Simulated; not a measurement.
Er (P6_3/mmc, No. 194): a calculation's starting geometry.

```
Er
1.0
     3.41822    0.00000    0.00000
    -1.70911    2.96027    0.00000
     0.00000    0.00000    5.60990
Er
2
Direct
  0.33333 0.66667 0.25000
  0.66667 0.33333 0.75000
```

### What will a projected-potential map along [201] show? Computed as the sum of neutral-atom potentials (tabulated electron scattering factors, B = 0.3 Å²) projected along the beam and smoothed by 0.25 Å; brighter is more positive.

The columns repeat on a centred rectangular net of 2.17 × 5.92 Å (plane group c2mm). All columns are alike (Er). The shortest distance between visible columns is 1.47 Å in projection. Along the beam the structure repeats every 8.84 Å (by the cell; the image doesn't show it).

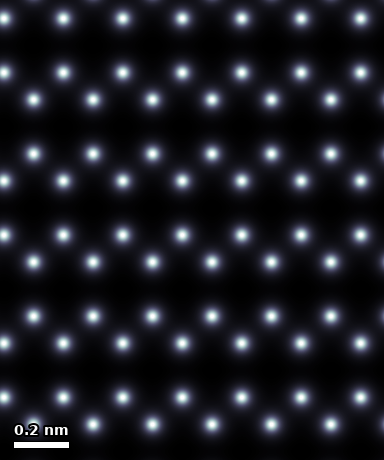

The simulated image.

Cost: the run behind this (2 atoms in its input) needed 97 s of wall time on 4 threads (processor not recorded). The program was a development build.
